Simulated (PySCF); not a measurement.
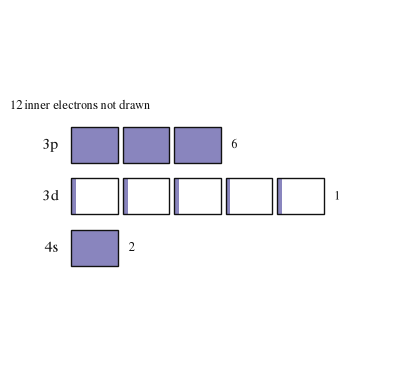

*The outer shells of the nominal configuration: a box for each of the 2l + 1 orbitals, shaded by the share of the shell that is filled, with the electron count at the right.*

Atomic calculation, with input and output: Ca⁻

- system: Ca⁻, configuration 1s2 2s2 2p6 3s2 3p6 3d1 4s2, multiplicity 2.
- method: unrestricted CCSD(T), ANO-RCC-VTZP, spin-free X2C-1e, Gaussian nucleus (PySCF)

### The input
```python
from pyscf import gto, scf, dft, mp, cc
import basis_set_exchange as bse
mol = gto.M(atom="Ca 0 0 0", charge=-1, spin=1, symmetry="D2h",
            basis=gto.basis.parse(bse.get_basis("ANO-RCC-VTZP", elements=["Ca"], fmt="nwchem")),
            nucmod="G")
mf = scf.UHF(mol).sfx2c1e()
mf.irrep_nelec = {'Ag': (4, 4), 'B1g': (1, 0), 'B1u': (2, 2), 'B2u': (2, 2), 'B3u': (2, 2)}
mf.kernel()
mycc = cc.CCSD(mf, frozen=5).run()
mycc.ccsd_t()
```

The script is an equivalent of what the driver set up; the driver started from orbitals of its own, so the log can be shorter than this script's would be, and it computed the properties (radii, ⟨L²⟩, response) afterwards. It held the occupations shell by shell, which the script's counts by irreducible representation don't always enforce.

### Log (extracts)
```
CC2 = 0
CCSD nocc = (np.int64(6), np.int64(5)), nmo = (33, 33)
frozen orbitals [[0, 1, 2, 3, 4], [0, 1, 2, 3, 4]]
max_cycle = 100
direct = 0
conv_tol = 1e-08
conv_tol_normt = 1e-06
diis_space = 8
diis_start_cycle = 0
Init t2, MP2 energy = -0.255252318159924
Init E_corr(UCCSD) = -0.255252318189042
cycle = 1  E_corr(UCCSD) = -0.275482164690631  dE = -0.0202298465  norm(t1,t2) = 0.122843
cycle = 2  E_corr(UCCSD) = -0.282535457817703  dE = -0.00705329313  norm(t1,t2) = 0.0763841
cycle = 3  E_corr(UCCSD) = -0.2902089895464  dE = -0.00767353173  norm(t1,t2) = 0.0573781
cycle = 4  E_corr(UCCSD) = -0.290828765081627  dE = -0.000619775535  norm(t1,t2) = 0.0271192
cycle = 5  E_corr(UCCSD) = -0.291664384496729  dE = -0.000835619415  norm(t1,t2) = 0.0106347
cycle = 6  E_corr(UCCSD) = -0.292096827832818  dE = -0.000432443336  norm(t1,t2) = 0.00315016
cycle = 7  E_corr(UCCSD) = -0.291888422054193  dE = 0.000208405779  norm(t1,t2) = 0.000983372
cycle = 8  E_corr(UCCSD) = -0.291984924527493  dE = -9.65024733e-05  norm(t1,t2) = 0.000559671
cycle = 9  E_corr(UCCSD) = -0.291971680078252  dE = 1.32444492e-05  norm(t1,t2) = 0.000155817
cycle = 10  E_corr(UCCSD) = -0.291968179086454  dE = 3.5009918e-06  norm(t1,t2) = 2.70408e-05
cycle = 11  E_corr(UCCSD) = -0.291968754745351  dE = -5.75658896e-07  norm(t1,t2) = 9.76106e-06
cycle = 12  E_corr(UCCSD) = -0.29196871495966  dE = 3.97856906e-08  norm(t1,t2) = 3.04817e-06
cycle = 13  E_corr(UCCSD) = -0.291968724024123  dE = -9.06446279e-09  norm(t1,t2) = 2.02395e-06
cycle = 14  E_corr(UCCSD) = -0.29196872455613  dE = -5.32007161e-10  norm(t1,t2) = 2.77661e-06
cycle = 15  E_corr(UCCSD) = -0.291968706672153  dE = 1.78839765e-08  norm(t1,t2) = 1.05326e-06
cycle = 16  E_corr(UCCSD) = -0.291968717043224  dE = -1.03710707e-08  norm(t1,t2) = 2.78523e-07
cycle = 17  E_corr(UCCSD) = -0.291968715477023  dE = 1.56620072e-09  norm(t1,t2) = 2.90574e-07
UCCSD converged
E(UCCSD) = -679.8061220133575  E_corr = -0.2919687154770232
UCCSD(T) correction = -0.0166456505078414
```

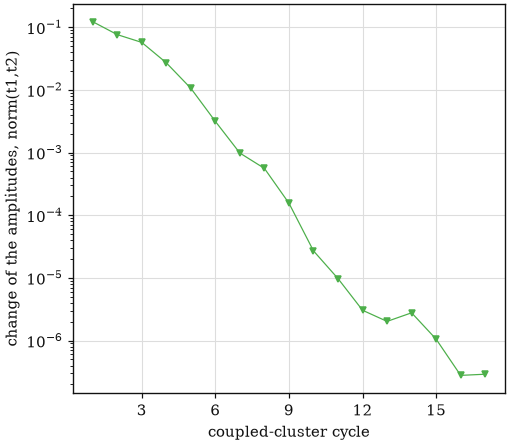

*Convergence: change of the amplitudes, norm(t1,t2) against the coupled-cluster cycle.*

The residual falls almost steadily, with no more than small rises or pauses. It goes from 0.12 to 2.9×10⁻⁷ in 17 steps.

### Key numbers

```
        quantity                      value
         outcome                  converged
    total energy        −679.822768 hartree
CCSD correlation          −0.291969 hartree
  (T) correction          −0.016646 hartree
     CCSD energy        −679.806122 hartree
   T1 diagnostic                      0.021
        hardware  1 CPU thread, shared host
        CPU time    1.5 s (integrals apart)
```

### Notes

Caveats: largest double amplitude above 0.15.
